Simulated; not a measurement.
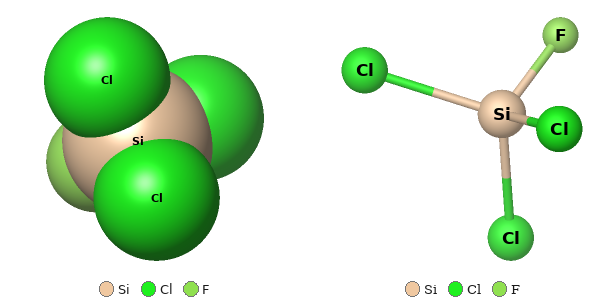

The same structure drawn twice, from different directions.

Computed geometry: PBE0-D4/def2-TZVP optimisation.

What is the molecular formula?

Answer. SiCl3F, 5 atoms: 1 silicon, 3 chlorine and 1 fluorine.

How many bonds of each kind are drawn?

Answer. 3 Cl–Si, 1 F–Si. Sticks follow a distance rule.

What is the point group of this geometry?

Answer. C3v.

How many sets of symmetry-equivalent atoms are there?

Answer. 3: 1 Si, 3 Cl, 1 F.

The parts below concern this one geometry. Atoms keep their numbers from picture to picture.

## Shape

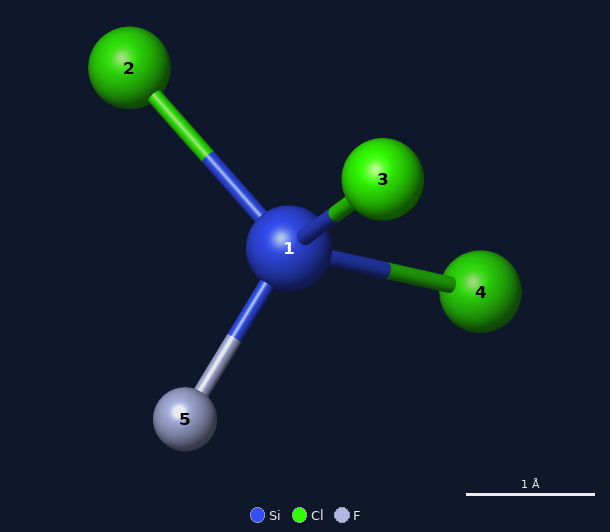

The atoms are numbered.

List the bonds and their lengths.

```
   bond  length (Å)
Si1–Cl2       2.014
Si1–Cl3       2.014
Si1–Cl4       2.014
 Si1–F5       1.575
```

## Electronic properties

Level of theory: RKS PBE0-D4/def2-TZVPP.

What does the calculation give?

- HOMO energy (Kohn–Sham orbital): −9.63 eV
- LUMO energy (Kohn–Sham orbital): −0.26 eV
- HOMO–LUMO gap: 9.37 eV

## Thermal motion

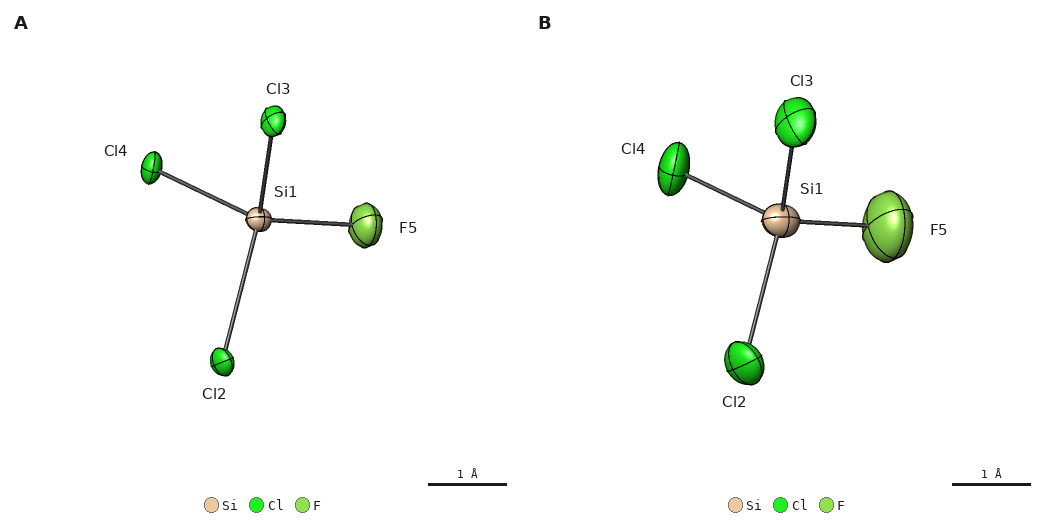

Displacement ellipsoids at the 50 % level, scaled by 3, from the internal vibrations of the free molecule (harmonic, no overall translation or rotation; no half-axis is drawn under 0.075 Å). Vibrations computed with RKS PBE0-D4/def2-TZVP. One panel is for 200 K, the other for 600 K.

Which panel is for 600 K?

Answer. B.

How much does the mean-square displacement of Cl2 grow, and why?

Answer. U_eq goes from 0.0016 to 0.0040 Å², a factor of 2.6. Modes below kT (417 cm⁻¹ at 600 K) grow about in proportion to T, and the lowest lies at 160 cm⁻¹; the mean-square amplitude of a mode is its zero-point value times coth(ħω/2kT), which comes close to 1 only above about 3kT.

## Charges

The questions are on Mulliken charges. Method: RKS PBE0-D4/def2-TZVP.

Give the Mulliken charges atom by atom.

```
atom  value (e)
 Si1       0.74
 Cl2      −0.16
 Cl3      −0.16
 Cl4      −0.16
  F5      −0.25
```

Mulliken values depend strongly on the basis set and can even reverse the polarity of a bond.

Wall-clock times with 5 atoms in the input: PBE0-D4/def2-TZVPP, 1.1 s; PBE0-D4/def2-TZVP relaxation, 6.5 s; PBE0-D4/def2-TZVP vibrational analysis, 29 s. They ran on 8 threads of Arm Neoverse V2. Launch command: `dft run in.yaml --threads 8 --pin off --events-out ev --progress --plain --max-ram 19148MiB`. This isn't a like-for-like benchmark. The hosts were shared, and the program was a development build.
